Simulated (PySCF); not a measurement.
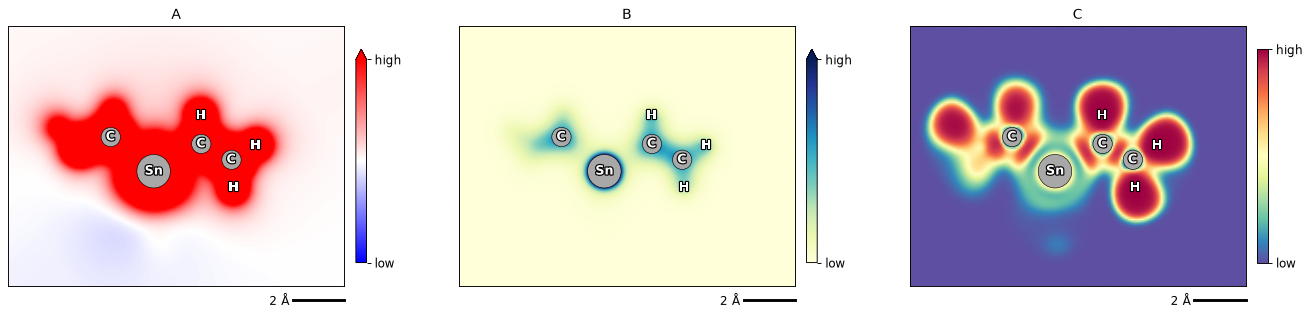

C7H12OSn (Sn(vinyl)3(OMe)): 3 fields on the plane of atoms C2, Sn1 and C12, with unlabelled colour scales. Grey discs cover the atomic cores.

Geometry: PBE0-D3(BJ)/def2-SVP; core potentials replace the inner electrons of Sn.

Method: B3LYP/def2-SVPD, SCF density, gas phase, scalar-relativistic core potentials on the heavy atoms in PySCF 2.14.0.

> Which field does each panel show? The fields are: electron density, electron localisation function and electrostatic potential.

Panel A: electrostatic potential (strongly positive close to the atoms and fading to about zero outside). Panel B: electron density. Panel C: electron localisation function. From the grid: C–C (1.34 Å): ρ is about 2.3 e/Å³ halfway; the ELF peaks at about 0.90 between the atoms (a multiple bond). C–Sn (2.14 Å): ρ is about 0.7 e/Å³ halfway; the ELF peaks at about 0.90 in the valence shell of C, 0.7 Å from its nucleus, and drops to about 0.15 between the two atoms.

The TDDFT B3LYP/def2-SVPD run behind this (21 atoms in its input) took 5.5 min (wall time) on one thread of Intel Xeon at 2.5 GHz, with a peak memory of 1.4 GiB. The host was shared, so the time is rough.
